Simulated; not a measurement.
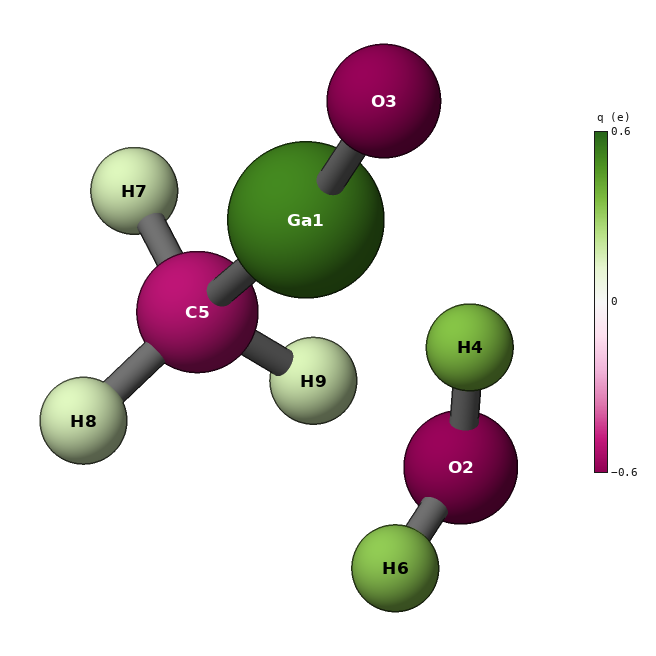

Atoms are coloured by their Mulliken charges. The geometry was computed by an optimisation with PBE0-D4/def2-TZVP. Method: RKS PBE0-D4/def2-TZVP.

List the Mulliken charges.

```csv
atom,value (e)
Ga1,0.51
O2,−0.59
O3,−0.59
H4,0.35
C5,−0.51
H6,0.33
H7,0.16
H8,0.16
H9,0.17
```

Mulliken values depend strongly on the basis set and can even reverse the polarity of a bond.

The PBE0-D4/def2-TZVP run behind this (9 atoms in its input) took 44 s (wall time) on 4 threads (processor not recorded). The program was a development build.
